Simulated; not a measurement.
**WS: a scan of the volume**

Aim, for WS: follow energy and moments against volume.

Method: DFT PBE, scalar-relativistic, plane waves, PAW.

2 further runs of the same task are left out: 2 set aside as unsound or not needed. Runs told in other sessions of the task aren't counted.

## 1. Starting point

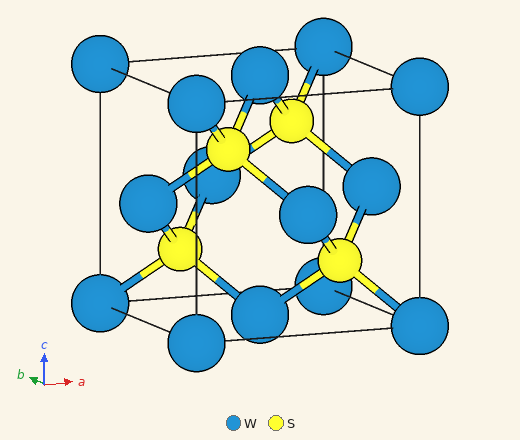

Start, viewed slightly off an axis; tungsten blue, sulfur yellow. Atoms on the faces are drawn again on the opposite ones. The cell drawn here is the conventional one.

As a file:

```
CELL_PARAMETERS angstrom
0.00000 2.66696 2.66696
2.66696 0.00000 2.66696
2.66696 2.66696 0.00000
ATOMIC_POSITIONS crystal
W 0.00000 0.00000 0.00000
S 0.25000 0.25000 0.25000
```

This cell was relaxed beforehand with the same method: volume 18.97 Å³/atom, gap on the mesh none (metal).

The structure is invented: a known structure type filled with these elements, not a reported compound.

## 2. V/V0 = 1.06, start: large parallel starting moments

The input, input.yaml:

```yaml
crystal:
  lattice:
    - [0.0, 2.7192631524, 2.7192631524]
    - [2.7192631524, 0.0, 2.7192631524]
    - [2.7192631524, 2.7192631524, 0.0]
  atoms:
    - { symbol: W, position: [0.0, 0.0, 0.0], spin: 2.5 }
    - { symbol: S, position: [0.25, 0.25, 0.25] }
basis:
  ecutwfc: 420
kpoints:
  mp_grid: { grid: [14, 14, 14] }
hamiltonian:
  xc: pbe
scf:
  occupations: { method: gaussian, width: 0.1 }
  lower_state_search: "off"
output:
  forces: true
  stress: true
  eigenvalues: true
  populations: true
  write_density: true
  write_potential: true
  elf: true
  volumetric_format: npy
magnetization:
  spin_polarized: true
```

Command:

```sh
dft run input.yaml --threads 1 --pin off --max-ram 2560MiB --backend cpu --events-out ev --progress --plain --runs-dir out
```

What it wrote, cut to the lines that bear on the results:

```text
Warning: RAYON_NUM_THREADS=1 ignored (pool sized by the plan → 1); use --threads N
[...]
Pseudopotentials: kind: paw
Pseudopotential: W, paw, valence charge 14, recommended cutoff 420 eV (normal), W.paw
Pseudopotential: S, paw, valence charge 6, recommended cutoff 420 eV (normal), S.paw
Functional definition: PBE
[...]
Crystal: 2 atoms, lattice volume = 40.215 Å³
Basis set: ecut = 420 eV, 749 PW (Γ), exchange–correlation on 54×54×54 points (8 copies of the dense FFT grid, shifted against one another)
Bands: 16, of which v1, the nominal top of the filled ones, is band 10 counted from 1 (9 counted from 0)
Symmetry: 24 space group operations
Space group: F-43m (ITA 216), of the structure as read, at distance tolerance 3.4e-5 Å
Magnetic group: BNS 216.74 (UNI 1576), of the structure as read, at distance tolerance 3.4e-5 Å
k-points: 104 of 2744 (time reversal used)
[...]
Starting moments: Σ|m| = 2.5 μB on 1 of 2 sites
[...]
SCF iter   1: F=—  HF=-11285.613205 eV  |F-HF|=—  |Δ(HF+E_count)|=         —  Δρ=6.15e-2 (↑6.15e-2 ↓5.67e-2)  dr2=5.60e-1  dr2_m=1.13e0  M=1.330 μB ∫|m|=1.379 μB  β_m=0.30  ethr=2.79e-3  ⟨swp⟩=1.0  Hψ=23467  notcnv=0
[...]
spin=Collinear: Kerker preconditioning applied to the charge; magnetization (m = ρ↑ − ρ↓) channel mixes plain (no charge-response kernel on spin).
[...]
spin-set hold released at iteration 7 (site moments contracting): the magnetisation degrees of freedom join the quasi-Newton model from the next iteration; the mixer history was flushed
[...]
SCF iter  18: F=-11285.888606 eV  HF=-11285.888606 eV  |F-HF|=4.18e-11  |Δ(HF+E_count)|=  9.30e-10  Δρ=3.19e-7 (↑2.57e-7 ↓3.19e-7)  dr2=6.77e-11  dr2_m=1.90e-11  M=-0.000 μB ∫|m|=0.000 μB  ethr=2.88e-12  ⟨swp⟩=5.0  Hψ=15677  notcnv=0
WARN: the starting moments were not kept: the SCF closed with an absolute magnetisation of 5.4e-5 μB, where they sum to 2.5 μB in size (1 site). That is at most 0.1 of that sum. Measured as dr2_m measures the in/out step, that magnetisation stands 6.8e-10 eV from none, at or under the [...]
SCF converged after 18 iterations
Magnetization: -0.0001 μB (10.0000 up, 10.0000 down)
Absolute magnetization: 0.0001 μB (∫|ρ↑−ρ↓|, with the PAW one-centre terms)
Spin contamination: 0.0000 ħ² per cell (⟨S²⟩ above its minimum at these occupations)
Per-site moments (μB) at R_I (Å): [(-3.1260610972758885e-5, 0.9714172749407592), (4.534347322384308e-8, 0.9714172749407592)]
Free energy (F): -11285.888606 eV
[...]
E sigma→0 (E₀):  -11285.882539 eV
Entropy (-TS):   -0.012134 eV (-6.067 meV/atom)
Fermi energy:    12.215664 eV
[...]
--- Forces (eV/Å), atoms counted from 1 ---
  atom   1  W     -0.00000000     0.00000000    -0.00000000
  atom   2  S     -0.00000000     0.00000000     0.00000000
[...]
--- Stress (GPa, compression-positive) ---
       -8.072723       0.000000       0.000000
       -0.000000      -8.072723      -0.000000
        0.000000      -0.000000      -8.072723
  P = ⅓ Tr σ = -8.0727 GPa (-80.727 kbar)
--- Band table (eV; the first three rows and the last of 208) ---
  k-point 0 ↑: bands = ["-61.8467", "-26.1451", "-26.1451", "-26.1451", "-3.2481", "6.3561", "6.3561", "6.3561", "11.5827", "11.5827", "12.6907", "16.6878", "16.6878", "16.6878", "19.7490", "19.7490"]
[...]
--- Löwdin populations: 2 sites ---
  site symbol       q [e]    m [muB]
     0      W     13.8038    -0.0001
     1      S      5.9319     0.0000
  spilling = 0.013216 (of n_electrons = 20.000000)
```

It took 23 s on 1 thread of Intel Xeon Platinum 8488C (Sapphire Rapids), shared host; peak memory 0.48 GiB.

Per atom:

| atom | Löwdin electrons |
| --- | --- |
| W1 | 13.80 |
| S2 | 5.93 |

The Löwdin counts miss 0.26 of the 20 electrons, which the atomic orbitals do not span, so they are no charges.

Axes a, b and c in the maps are those of this run's conventional cell (a, b, c = 5.439, 5.439, 5.439 Å).

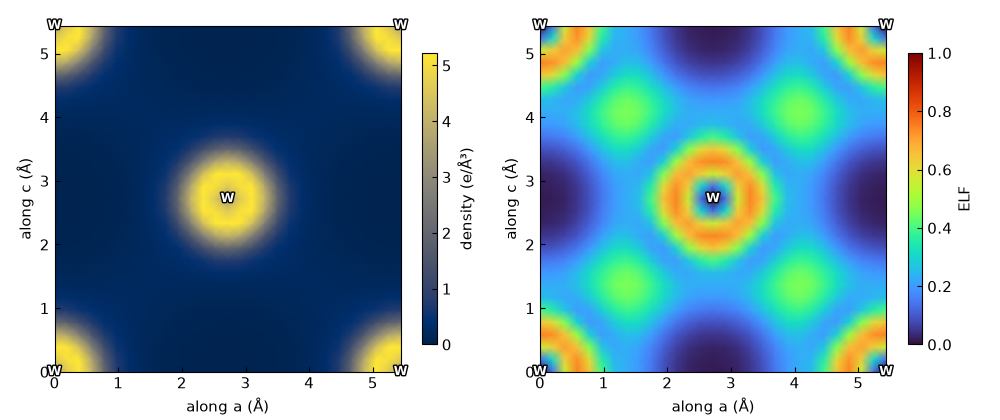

Density (left) and ELF (right) in a lattice plane of the grid's cell (edges 5.44 and 5.44 Å, at 0.000 of the third edge), which holds W. Only atoms in the plane are labelled. Both are smooth fields of the valence electrons: close to the nuclei they are not physical.

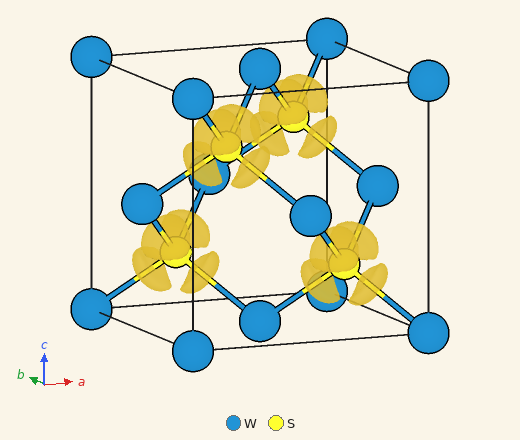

Surface of ELF = 0.81, drawn in one cell.

Outside the cores ELF peaks at 0.87 on the S–W line, 0.8 Å from S.

This run gives -5642.9413 eV/atom at zero smearing, pressure -8.07 GPa and no gap on the mesh. The moments have vanished. The log warns that the starting moments were lost.

## 3. V/V0 = 1.12, start: large parallel starting moments

input.yaml: that of step 2 with these lines changed.

```diff
@@ -2,5 +2,5 @@
   lattice:
-    - [0.0, 2.7192631524, 2.7192631524]
-    - [2.7192631524, 0.0, 2.7192631524]
-    - [2.7192631524, 2.7192631524, 0.0]
+    - [0.0, 2.7696312894, 2.7696312894]
+    - [2.7696312894, 0.0, 2.7696312894]
+    - [2.7696312894, 2.7696312894, 0.0]
   atoms:
@@ -22,6 +22,2 @@
   populations: true
-  write_density: true
-  write_potential: true
-  elf: true
-  volumetric_format: npy
 magnetization:
```

Command:

```sh
dft run input.yaml --threads 1 --pin off --max-ram 2560MiB --backend cpu --events-out ev --progress --plain --runs-dir out
```

What it wrote, cut to the lines that bear on the results:

```text
Warning: RAYON_NUM_THREADS=1 ignored (pool sized by the plan → 1); use --threads N
[...]
[... 4 set-up lines as earlier in the session ...]
[...]
Crystal: 2 atoms, lattice volume = 42.491 Å³
Basis set: ecut = 420 eV, 869 PW (Γ), exchange–correlation on 54×54×54 points (8 copies of the dense FFT grid, shifted against one another)
Bands: 16, of which v1, the nominal top of the filled ones, is band 10 counted from 1 (9 counted from 0)
[... 1 set-up line as earlier in the session ...]
Space group: F-43m (ITA 216), of the structure as read, at distance tolerance 3.5e-5 Å
Magnetic group: BNS 216.74 (UNI 1576), of the structure as read, at distance tolerance 3.5e-5 Å
k-points: 104 of 2744 (time reversal used)
[...]
Starting moments: Σ|m| = 2.5 μB on 1 of 2 sites
[...]
WARN: the starting moments were not kept: the SCF closed with an absolute magnetisation of 7.7e-5 μB, where they sum to 2.5 μB in size (1 site). That is at most 0.1 of that sum. Measured as dr2_m measures the in/out step, that magnetisation stands 1.3e-9 eV from none, at or under the [...]
Spin contamination: 0.0000 ħ² per cell (⟨S²⟩ above its minimum at these occupations)
Per-site moments (μB) at R_I (Å): [(4.575709703811052e-5, 0.9894105604913683), (-2.4847472132255674e-7, 0.9894105604913683)]
Free energy (F): -11285.730742 eV
[...]
E sigma→0 (E₀):  -11285.723962 eV
Entropy (-TS):   -0.013561 eV (-6.780 meV/atom)
Fermi energy:    11.365245 eV
[...]
--- Forces (eV/Å), atoms counted from 1 ---
  atom   1  W     -0.00000000     0.00000000     0.00000000
  atom   2  S     -0.00000000     0.00000000     0.00000000
[...]
--- Stress (GPa, compression-positive) ---
      -13.822181       0.000000       0.000000
        0.000000     -13.822181      -0.000000
        0.000000      -0.000000     -13.822181
  P = ⅓ Tr σ = -13.8222 GPa (-138.222 kbar)
--- Band table (eV; the first three rows and the last of 208) ---
  k-point 0 ↑: bands = ["-62.7789", "-27.0513", "-27.0513", "-27.0513", "-3.8315", "5.7390", "5.7390", "5.7390", "10.7964", "10.7964", "11.6659", "15.5627", "15.5627", "15.5627", "18.5815", "18.5815"]
[...]
--- Löwdin populations: 2 sites ---
  site symbol       q [e]    m [muB]
     0      W     13.7588     0.0001
     1      S      5.9852    -0.0000
  spilling = 0.012802 (of n_electrons = 20.000000)
```

Run time: 26 s. Hardware: 1 thread of Intel Xeon Platinum 8488C (Sapphire Rapids), shared host; peak memory 0.49 GiB.

Read-out: -5642.8620 eV/atom at zero smearing, pressure -13.82 GPa and no gap on the mesh. The moments have vanished. The log warns that the starting moments were lost.

## 4. V/V0 = 1.2, start: large parallel starting moments

input.yaml: that of step 3 with these lines changed.

```diff
@@ -2,5 +2,5 @@
   lattice:
-    - [0.0, 2.7696312894, 2.7696312894]
-    - [2.7696312894, 0.0, 2.7696312894]
-    - [2.7696312894, 2.7696312894, 0.0]
+    - [0.0, 2.8340642911, 2.8340642911]
+    - [2.8340642911, 0.0, 2.8340642911]
+    - [2.8340642911, 2.8340642911, 0.0]
   atoms:
```

Command:

```sh
dft run input.yaml --threads 1 --pin off --max-ram 2560MiB --backend cpu --events-out ev --progress --plain --runs-dir out
```

What it wrote, cut to the lines that bear on the results:

```text
Warning: RAYON_NUM_THREADS=1 ignored (pool sized by the plan → 1); use --threads N
[...]
[... 4 set-up lines as earlier in the session ...]
[...]
Crystal: 2 atoms, lattice volume = 45.526 Å³
Basis set: ecut = 420 eV, 893 PW (Γ), exchange–correlation on 54×54×54 points (8 copies of the dense FFT grid, shifted against one another)
Bands: 16, of which v1, the nominal top of the filled ones, is band 10 counted from 1 (9 counted from 0)
[... 1 set-up line as earlier in the session ...]
Space group: F-43m (ITA 216), of the structure as read, at distance tolerance 3.6e-5 Å
Magnetic group: BNS 216.74 (UNI 1576), of the structure as read, at distance tolerance 3.6e-5 Å
k-points: 104 of 2744 (time reversal used)
[...]
Free energy (F): -11285.447784 eV
[...]
E sigma→0 (E₀):  -11285.442835 eV
Entropy (-TS):   -0.009898 eV (-4.949 meV/atom)
Fermi energy:    10.356070 eV
[...]
--- Forces (eV/Å), atoms counted from 1 ---
  atom   1  W     -0.00000000     0.00000000    -0.00000000
  atom   2  S     -0.00000000     0.00000000     0.00000000
[...]
--- Stress (GPa, compression-positive) ---
      -16.831863      -0.000000       0.000000
       -0.000000     -16.831863      -0.000000
        0.000000      -0.000000     -16.831863
  P = ⅓ Tr σ = -16.8319 GPa (-168.319 kbar)
--- Band table (eV; the first three rows and the last of 208) ---
  k-point 0 ↑: bands = ["-64.0800", "-28.4089", "-28.4089", "-28.4089", "-4.5526", "4.9112", "4.9112", "4.9112", "9.3692", "9.3692", "10.2996", "14.0578", "14.0578", "14.0578", "17.0297", "17.0297"]
[...]
--- Löwdin populations: 2 sites ---
  site symbol       q [e]    m [muB]
     0      W     13.6671     1.3043
     1      S      6.0821    -0.0455
  spilling = 0.012539 (of n_electrons = 20.000000)
```

Wall time 18 s (1 thread of Intel Xeon Platinum 8488C (Sapphire Rapids), shared host); peak memory 0.47 GiB.

This run gives -5642.7214 eV/atom at zero smearing, pressure -16.83 GPa and no gap on the mesh. Site moments in spheres: W +0.81 μB; cell moment 1.30 μB.

(Part 1 of 2 ends here.)
